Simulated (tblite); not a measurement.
C$_{6}$H$_{14}$O: geometry relaxation (part 1 of 2)

C$_{6}$H$_{14}$O (i-BuOEt), computed with GFN2-xTB geometry optimisation, gas phase (tblite 0.8.0).

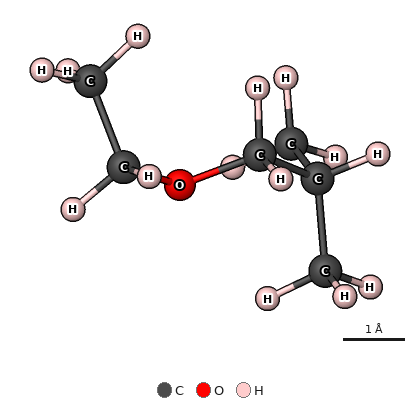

**Figure 1.** The starting structure (ball-and-stick view, seen at a tilt). Bond lengths as drawn: C–C 1.52 to 1.54 Å, C–H 1.08 to 1.11 Å and C–O 1.41 to 1.44 Å.

### Input
```
{"job": {"xc": "GFN2-xTB", "basis": "xTB", "kind": "relax"}, "charge": 0, "multiplicity": 1}
C      2.743300    -0.618500     0.673100
C      2.027300    -0.584600    -0.681300
O      0.624600    -0.558200    -0.515600
C      0.105500     0.756200    -0.249500
C     -1.425200     0.703700    -0.118500
C     -1.874100    -0.198800     1.022500
C     -2.067300     0.245600    -1.437500
H      2.346300    -1.418500     1.303400
H      2.586800     0.315500     1.223200
H      3.806700    -0.763500     0.548100
H      2.267600    -1.512800    -1.213800
H      2.374200     0.246000    -1.285100
H      0.525900     1.125000     0.706500
H      0.399900     1.430900    -1.051100
H     -1.777500     1.732400     0.086800
H     -2.960400    -0.165600     1.154100
H     -1.578800    -1.237600     0.860000
H     -1.424100     0.124100     1.970000
H     -1.765400     0.891200    -2.258800
H     -1.781100    -0.784500    -1.676200
H     -3.163400     0.289100    -1.357200
```

The first line tells a small driver script what to run in tblite; the rest is the geometry in Å.

Command:
```bash
OMP_NUM_THREADS=1 python <driver script> task.json out
```

### What the program printed
```
step      E/eV     max force
  0    -654.38914    1.031
  1    -654.42549    0.248
  2    -654.43270    0.222
  3    -654.43930    0.198
  4    -654.44272    0.140
  5    -654.44484    0.088
  6    -654.44614    0.091
  7    -654.44725    0.071
  8    -654.44804    0.059
  9    -654.44861    0.052
 10    -654.44904    0.057
 11    -654.44946    0.052
 12    -654.44992    0.044
 13    -654.45044    0.056
 14    -654.45091    0.048
 15    -654.45128    0.041
 16    -654.45159    0.045
 17    -654.45189    0.051
 18    -654.45222    0.058
 19    -654.45255    0.043
 20    -654.45286    0.043
 21    -654.45323    0.044
 22    -654.45367    0.062
 23    -654.45413    0.055
 24    -654.45447    0.031
 25    -654.45447    0.031
 26    -654.45460    0.025
 27    -654.45485    0.022
 28    -654.45491    0.019
 29    -654.45502    0.020
 30    -654.45508    0.020
 31    -654.45515    0.018
 32    -654.45522    0.021
 33    -654.45529    0.019
 34    -654.45536    0.018
 35    -654.45545    0.023
 36    -654.45555    0.025
 37    -654.45565    0.025
 38    -654.45574    0.020
 39    -654.45581    0.015
 40    -654.45587    0.019
 41    -654.45593    0.020
 42    -654.45599    0.022
 43    -654.45607    0.022
 44    -654.45615    0.020
 45    -654.45622    0.025
 46    -654.45631    0.026
 47    -654.45639    0.022
 48    -654.45648    0.021
 49    -654.45657    0.023
 50    -654.45666    0.022
 51    -654.45673    0.018
 52    -654.45679    0.016
 53    -654.45684    0.017
 54    -654.45688    0.019
 55    -654.45692    0.018
 56    -654.45697    0.017
 57    -654.45701    0.015
 58    -654.45704    0.013
 59    -654.45707    0.012
 60    -654.45710    0.010
 61    -654.45712    0.010
 62    -654.45714    0.009
 63    -654.45716    0.010
 64    -654.45718    0.011
 65    -654.45721    0.013
 66    -654.45723    0.012
 67    -654.45727    0.012
 68    -654.45730    0.014
 69    -654.45734    0.014
 70    -654.45737    0.013
 71    -654.45740    0.012
 72    -654.45742    0.012
 73    -654.45746    0.016
 74    -654.45752    0.021
 75    -654.45759    0.020
 76    -654.45767    0.025
 77    -654.45774    0.022
 78    -654.45781    0.021
 79    -654.45789    0.020
 80    -654.45798    0.020
 81    -654.45806    0.026
 82    -654.45815    0.029
 83    -654.45829    0.030
 84    -654.45846    0.030
 85    -654.45862    0.025
 86    -654.45874    0.026
 87    -654.45884    0.024
 88    -654.45896    0.027
 89    -654.45909    0.024
 90    -654.45915    0.033
 91    -654.45920    0.017
 92    -654.45924    0.011
 93    -654.45927    0.010
 94    -654.45930    0.011
 95    -654.45934    0.012
 96    -654.45938    0.017
 97    -654.45945    0.023
 98    -654.45954    0.027
 99    -654.45964    0.026
100    -654.45975    0.028
101    -654.45986    0.029
102    -654.45996    0.024
103    -654.46003    0.016
104    -654.46008    0.018
105    -654.46012    0.016
106    -654.46014    0.014
107    -654.46017    0.009
108    -654.46019    0.008
109    -654.46020    0.008
110    -654.46021    0.008
111    -654.46023    0.010
112    -654.46025    0.010
113    -654.46029    0.015
114    -654.46033    0.018
115    -654.46038    0.015
116    -654.46042    0.015
117    -654.46047    0.016
118    -654.46052    0.016
119    -654.46057    0.015
120    -654.46062    0.018
121    -654.46067    0.015
122    -654.46069    0.012
123    -654.46071    0.008
124    -654.46072    0.006
125    -654.46073    0.005
126    -654.46074    0.004
127    -654.46074    0.004
128    -654.46075    0.004
129    -654.46075    0.003
```

### Trajectory as extended XYZ (Å, eV, eV/Å), 12 frames, from step=0 to step=129
```
21
Properties=species:S:1:pos:R:3:forces:R:3 step=0 energy=-654.38914
C     2.7433   -0.6185    0.6731   -0.1760   0.2810   0.3680
C     2.0273   -0.5846   -0.6813   -0.1410  -0.6210   0.6380
O     0.6246   -0.5582   -0.5156   -0.1480   0.6860  -0.2280
C     0.1055    0.7562   -0.2495    0.0110  -0.8500   0.5830
C    -1.4252    0.7037   -0.1185   -0.2200   0.0210  -0.4400
C    -1.8741   -0.1988    1.0225    0.0420  -0.1130   0.5510
C    -2.0673    0.2456   -1.4375   -0.2570  -0.1340   0.0960
H     2.3463   -1.4185    1.3034    0.0350   0.0290  -0.2640
H     2.5868    0.3155    1.2232    0.0730  -0.1000  -0.1720
H     3.8067   -0.7635    0.5481    0.1750  -0.0360  -0.0890
H     2.2676   -1.5128   -1.2138   -0.2160   0.0220  -0.0160
H     2.3742    0.2460   -1.2851    0.0730   0.4000  -0.1750
H     0.5259    1.1250    0.7065   -0.0610  -0.0020  -0.2480
H     0.3999    1.4309   -1.0511    0.0500   0.1830  -0.2040
H    -1.7775    1.7324    0.0868    0.2090  -0.2430  -0.0240
H    -2.9604   -0.1656    1.1541    0.2080   0.0240  -0.1540
H    -1.5788   -1.2376    0.8600    0.0030   0.2240  -0.1320
H    -1.4241    0.1241    1.9700   -0.0660  -0.0340  -0.2240
H    -1.7654    0.8912   -2.2588    0.0330  -0.0120   0.0090
H    -1.7811   -0.7845   -1.6762    0.0060   0.3060   0.1300
H    -3.1634    0.2891   -1.3572    0.3670  -0.0320  -0.0030
21
Properties=species:S:1:pos:R:3:forces:R:3 step=11 energy=-654.44946
C     2.7377   -0.6104    0.6865   -0.0020  -0.0010  -0.0020
C     2.0102   -0.5911   -0.6577   -0.0120  -0.0060  -0.0080
O     0.6072   -0.5428   -0.5408   -0.0020  -0.0180  -0.0230
C     0.0971    0.7370   -0.2448    0.0060   0.0170   0.0060
C    -1.4296    0.6975   -0.1268    0.0290   0.0160   0.0150
C    -1.8656   -0.1998    1.0278    0.0060   0.0100   0.0010
C    -2.0680    0.2425   -1.4352    0.0100   0.0180   0.0070
H     2.3526   -1.4221    1.2970   -0.0050  -0.0150   0.0280
H     2.6007    0.3250    1.2224   -0.0150   0.0190   0.0070
H     3.8017   -0.7598    0.5279    0.0130  -0.0140  -0.0260
H     2.2176   -1.5205   -1.1977   -0.0040   0.0260   0.0090
H     2.3701    0.2571   -1.2626   -0.0250  -0.0450  -0.0060
H     0.5177    1.1087    0.7010    0.0010   0.0240   0.0000
H     0.3847    1.4402   -1.0456    0.0140   0.0020   0.0300
H    -1.7442    1.7269    0.0864   -0.0350  -0.0170  -0.0100
H    -2.9468   -0.1684    1.1369   -0.0180  -0.0260   0.0020
H    -1.5600   -1.2250    0.8394    0.0220   0.0100  -0.0180
H    -1.4165    0.1302    1.9613    0.0120   0.0050   0.0160
H    -1.7607    0.8888   -2.2532    0.0030   0.0100  -0.0320
H    -1.7634   -0.7748   -1.6633    0.0240   0.0030   0.0120
H    -3.1514    0.2778   -1.3557   -0.0240  -0.0200  -0.0070
21
Properties=species:S:1:pos:R:3:forces:R:3 step=23 energy=-654.45413
C     2.7282   -0.6136    0.6823   -0.0040   0.0010   0.0040
C     1.9858   -0.6035   -0.6545    0.0010   0.0000   0.0190
O     0.5857   -0.5291   -0.5318    0.0020  -0.0200   0.0090
C     0.0935    0.7590   -0.2325    0.0360  -0.0420   0.0040
C    -1.4336    0.7163   -0.1254   -0.0010  -0.0080  -0.0070
C    -1.8518   -0.1979    1.0216   -0.0070  -0.0120   0.0300
C    -2.0541    0.2443   -1.4362   -0.0080   0.0020  -0.0270
H     2.3519   -1.4205    1.3069    0.0000   0.0260  -0.0010
H     2.5988    0.3290    1.2097    0.0040  -0.0240  -0.0010
H     3.7900   -0.7672    0.5069   -0.0180   0.0000   0.0000
H     2.1768   -1.5434   -1.1810   -0.0180   0.0130  -0.0070
H     2.3524    0.2292   -1.2738    0.0120  -0.0040  -0.0340
H     0.5124    1.1190    0.7178   -0.0080   0.0250   0.0210
H     0.4018    1.4606   -1.0246   -0.0230   0.0280  -0.0140
H    -1.7716    1.7371    0.0853    0.0060   0.0200   0.0060
H    -2.9333   -0.2077    1.1315   -0.0150  -0.0060  -0.0300
H    -1.5075   -1.2081    0.8198    0.0010  -0.0130   0.0160
H    -1.4164    0.1367    1.9600    0.0180   0.0120   0.0190
H    -1.7656    0.8952   -2.2577    0.0210   0.0200  -0.0100
H    -1.7130   -0.7634   -1.6563   -0.0030   0.0040  -0.0110
H    -3.1393    0.2447   -1.3646    0.0010  -0.0220   0.0130
21
Properties=species:S:1:pos:R:3:forces:R:3 step=35 energy=-654.45545
C     2.7284   -0.6129    0.6802   -0.0050   0.0010  -0.0100
C     1.9849   -0.6053   -0.6553   -0.0020   0.0010  -0.0170
O     0.5860   -0.5271   -0.5277    0.0020  -0.0030   0.0120
C     0.0948    0.7602   -0.2293   -0.0080   0.0020  -0.0030
C    -1.4324    0.7129   -0.1235    0.0050   0.0040   0.0060
C    -1.8526   -0.2006    1.0245   -0.0010   0.0060   0.0060
C    -2.0494    0.2449   -1.4381    0.0020   0.0100   0.0000
H     2.3472   -1.4140    1.3081    0.0020  -0.0050   0.0040
H     2.6021    0.3302    1.2059    0.0070   0.0100  -0.0060
H     3.7888   -0.7719    0.5049    0.0000  -0.0040   0.0040
H     2.1679   -1.5474   -1.1803    0.0010  -0.0110   0.0070
H     2.3523    0.2202   -1.2846    0.0070   0.0060   0.0040
H     0.5101    1.1274    0.7214    0.0020  -0.0090  -0.0210
H     0.3937    1.4641   -1.0247    0.0080  -0.0070   0.0160
H    -1.7686    1.7351    0.0884   -0.0140  -0.0090  -0.0010
H    -2.9353   -0.2144    1.1222   -0.0070  -0.0120  -0.0040
H    -1.5016   -1.2110    0.8341    0.0000   0.0070  -0.0050
H    -1.4251    0.1432    1.9636   -0.0030   0.0050   0.0120
H    -1.7638    0.9058   -2.2530    0.0050   0.0140  -0.0110
H    -1.7023   -0.7583   -1.6685    0.0070   0.0030   0.0050
H    -3.1340    0.2360   -1.3650   -0.0090  -0.0110   0.0020
21
Properties=species:S:1:pos:R:3:forces:R:3 step=46 energy=-654.45631
C     2.7312   -0.6104    0.6753    0.0000   0.0000   0.0040
C     1.9834   -0.6105   -0.6577   -0.0110   0.0010  -0.0030
O     0.5847   -0.5306   -0.5247   -0.0120   0.0040   0.0110
C     0.0940    0.7579   -0.2254   -0.0070   0.0010  -0.0010
C    -1.4346    0.7137   -0.1183    0.0030  -0.0090  -0.0060
C    -1.8591   -0.2009    1.0281    0.0060   0.0030  -0.0070
C    -2.0446    0.2503   -1.4386    0.0040   0.0000   0.0010
H     2.3433   -1.3997    1.3140   -0.0020  -0.0050   0.0030
H     2.6175    0.3403    1.1901    0.0060   0.0090  -0.0050
H     3.7893   -0.7839    0.5001    0.0030  -0.0010  -0.0040
H     2.1639   -1.5559   -1.1773   -0.0070  -0.0150   0.0070
H     2.3513    0.2097   -1.2932   -0.0050   0.0170  -0.0010
H     0.5145    1.1248    0.7224   -0.0110  -0.0060  -0.0020
H     0.3929    1.4590   -1.0227    0.0030   0.0080   0.0110
H    -1.7754    1.7345    0.0944    0.0220  -0.0140  -0.0030
H    -2.9435   -0.2320    1.1082    0.0130  -0.0010  -0.0030
H    -1.4898   -1.2069    0.8487    0.0000   0.0090  -0.0060
H    -1.4522    0.1549    1.9725   -0.0070  -0.0020  -0.0050
H    -1.7684    0.9269   -2.2446   -0.0080  -0.0050   0.0010
H    -1.6777   -0.7436   -1.6796   -0.0020   0.0050   0.0020
H    -3.1295    0.2193   -1.3686    0.0110   0.0000   0.0060
```

Time and hardware: the GFN2-xTB geometry optimisation behind this (21 atoms in its input) needed 0.92 s (wall time) on one thread of Intel Xeon Platinum 8223CL. The host was shared, so the time is rough.
